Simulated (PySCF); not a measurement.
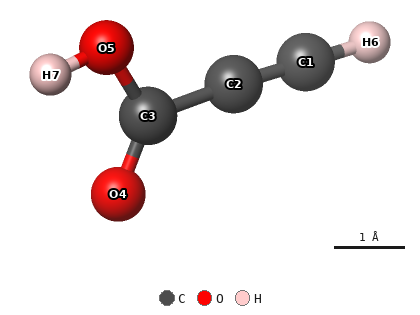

Figure 1. The input geometry of run 1 (ball-and-stick view, seen at a tilt; atoms are numbered from 1 in the order of the input). Bond lengths as drawn: C–C 1.21 to 1.45 Å, C–H 1.08 Å, C–O 1.20 to 1.33 Å and H–O 0.97 Å.

## Two runs on C₃H₂O₂

System: C₃H₂O₂ (propiolic acid).
Method of run 1: GIAO PBE0/pcSseg-1 NMR shielding, non-relativistic, gas phase (PySCF 2.14.0).

The geometry comes from this level: PBE0-D3(BJ)/def2-SVP. Text and figures count atoms from 1; the logs count them from 0 in places.

**Input file, run 1**
```
{"job": {"kind": "nmr", "xc": "PBE0", "basis": "pcSseg-1"}, "charge": 0, "multiplicity": 1}
C      1.899041     0.325177    -0.116663
C      0.735555     0.033336     0.041905
C     -0.637592    -0.394549     0.244913
O     -0.961838    -1.529189     0.471121
O     -1.495657     0.623714     0.151256
H      2.932137     0.588708    -0.258086
H     -2.379785     0.250802     0.296594
```

The first line tells a small driver script what to run in PySCF; the rest is the geometry in Å.

Command:
```bash
OMP_NUM_THREADS=1 python <driver script> task.json out
```

Hardware: 1 CPU thread, shared host.

**Output (run 1)**
```
coarse grid: 6672 points
cycle   1  E = -265.3720990686  dE =  9.438e-01  |g| = 9.177e-01  |ddm| = 2.657e+00
cycle   2  E = -265.0274746044  dE =  3.446e-01  |g| = 1.644e+00  |ddm| = 2.218e+00
cycle   3  E = -265.5092675665  dE = -4.818e-01  |g| = 3.233e-01  |ddm| = 1.633e+00
cycle   4  E = -265.5284213670  dE = -1.915e-02  |g| = 8.053e-02  |ddm| = 2.586e-01
cycle   5  E = -265.5294414560  dE = -1.020e-03  |g| = 2.128e-02  |ddm| = 6.183e-02
cycle   6  E = -265.5295468325  dE = -1.054e-04  |g| = 5.319e-03  |ddm| = 2.289e-02
cycle   7  E = -265.5295506066  dE = -3.774e-06  |g| = 3.495e-03  |ddm| = 5.037e-03
cycle   8  E = -265.5295534942  dE = -2.888e-06  |g| = 7.914e-04  |ddm| = 2.484e-03
final grid: 66784 points
cycle   9  E = -265.5806699805  dE = -8.505e-06  |g| = 9.920e-03  |ddm| = 3.273e-02
cycle  10  E = -265.5806337613  dE =  3.622e-05  |g| = 1.729e-02  |ddm| = 1.958e-02
cycle  11  E = -265.5806863849  dE = -5.262e-05  |g| = 2.386e-03  |ddm| = 1.345e-02
cycle  12  E = -265.5806874353  dE = -1.050e-06  |g| = 2.315e-04  |ddm| = 1.551e-03
cycle  13  E = -265.5806874418  dE = -6.573e-09  |g| = 1.328e-04  |ddm| = 2.104e-04
cycle  14  E = -265.5806874455  dE = -3.637e-09  |g| = 5.442e-05  |ddm| = 1.155e-04
cycle  15  E = -265.5806874462  dE = -7.094e-10  |g| = 1.116e-05  |ddm| = 4.259e-05
converged SCF energy = -265.5806874462

GIAO shielding tensors (ppm)
atom      isotropic    diamagn.    paramagn.     s11        s22        s33       span
  0 C      100.941     256.426    -155.485     26.017     42.664    234.143    208.126
  1 C      108.044     254.658    -146.614      8.504     22.317    293.311    284.807
  2 C       29.274     247.607    -218.333    -74.830     79.764     82.889    157.719
  3 O     -121.255     402.027    -523.282   -372.499   -245.335    254.070    626.569
  4 O      116.147     391.283    -275.136    -44.568    141.183    251.826    296.395
  5 H       28.529      31.069      -2.540     24.144     24.397     37.045     12.901
  6 H       25.336      30.146      -4.809     20.440     22.559     33.010     12.569
```

Run 2 used a changed input.

**The two runs side by side**

| quantity | run 1 | run 2 |
| --- | --- | --- |
| outcome | converged | converged |
| total energy (hartree) | −265.580687 | −265.711928 |
| HOMO (eV) | −8.47 | −8.49 |
| LUMO (eV) | −1.51 | −1.61 |
| dipole moment (D) | 1.66 | 1.72 |
| shielding of C1 (ppm) | 100.9 | 99.7 |
| shielding of C2 (ppm) | 108.0 | 104.8 |
| shielding of C3 (ppm) | 29.3 | 24.4 |
| shielding of O4 (ppm) | −121.3 | −118.2 |
| shielding of O5 (ppm) | 116.1 | 115.5 |
| shielding of H6 (ppm) | 28.5 | 28.7 |
| shielding of H7 (ppm) | 25.3 | 25.2 |
| SCF iterations | 15 | 15 |
| basis functions | 95 | 208 |
| wall time (shared host) | 4.3 s | 12 s |

Which change of the input explains these differences?

The change (lines with − go, lines with + come):
```diff
-"basis": "pcSseg-1"
+"basis": "pcSseg-2"
+"pop": false
```

The total energy of run 2 is 82.4 kcal/mol lower, which measures the change of settings and not a stability. The LUMO goes from −1.51 to −1.61 eV. The dipole moment goes from 1.66 to 1.72 D. Of all shieldings, the largest change is that of C3, by −4.9 ppm. The number of SCF iterations is the same. The basis functions go from 95 to 208.

**Output (run 2)**
```
coarse grid: 6672 points
cycle   1  E = -265.5543389392  dE =  9.377e-01  |g| = 9.405e-01  |ddm| = 2.106e+00
cycle   2  E = -265.1911466323  dE =  3.632e-01  |g| = 1.686e+00  |ddm| = 1.765e+00
cycle   3  E = -265.6947010932  dE = -5.036e-01  |g| = 3.327e-01  |ddm| = 1.275e+00
cycle   4  E = -265.7149972505  dE = -2.030e-02  |g| = 8.621e-02  |ddm| = 2.326e-01
cycle   5  E = -265.7161340805  dE = -1.137e-03  |g| = 2.440e-02  |ddm| = 6.086e-02
cycle   6  E = -265.7162713315  dE = -1.373e-04  |g| = 5.066e-03  |ddm| = 2.776e-02
cycle   7  E = -265.7162749748  dE = -3.643e-06  |g| = 3.003e-03  |ddm| = 5.137e-03
final grid: 66784 points
cycle   8  E = -265.7119011611  dE = -3.204e-05  |g| = 1.130e-02  |ddm| = 4.833e-02
cycle   9  E = -265.7118156866  dE =  8.547e-05  |g| = 2.269e-02  |ddm| = 2.205e-02
cycle  10  E = -265.7119266214  dE = -1.109e-04  |g| = 2.379e-03  |ddm| = 1.585e-02
cycle  11  E = -265.7119277602  dE = -1.139e-06  |g| = 3.875e-04  |ddm| = 1.616e-03
cycle  12  E = -265.7119277742  dE = -1.394e-08  |g| = 2.461e-04  |ddm| = 4.167e-04
cycle  13  E = -265.7119277861  dE = -1.192e-08  |g| = 6.918e-05  |ddm| = 1.769e-04
cycle  14  E = -265.7119277871  dE = -1.042e-09  |g| = 1.295e-05  |ddm| = 6.379e-05
cycle  15  E = -265.7119277872  dE = -3.490e-11  |g| = 2.488e-06  |ddm| = 1.108e-05
converged SCF energy = -265.7119277872

GIAO shielding tensors (ppm)
atom      isotropic    diamagn.    paramagn.     s11        s22        s33       span
  0 C       99.671     264.146    -164.475     24.993     42.936    231.084    206.092
  1 C      104.801     261.976    -157.175      2.920     18.042    293.441    290.521
  2 C       24.416     250.773    -226.357    -80.121     76.579     76.790    156.911
  3 O     -118.173     396.451    -514.624   -373.270   -234.968    253.718    626.989
  4 O      115.489     387.505    -272.015    -45.490    140.112    251.847    297.336
  5 H       28.684      30.910      -2.226     24.433     24.654     36.965     12.532
  6 H       25.199      29.819      -4.620     20.637     22.333     32.628     11.991
```

Hardware used for the timed runs behind this: one thread of Arm Neoverse V1. The machines were shared with other jobs.
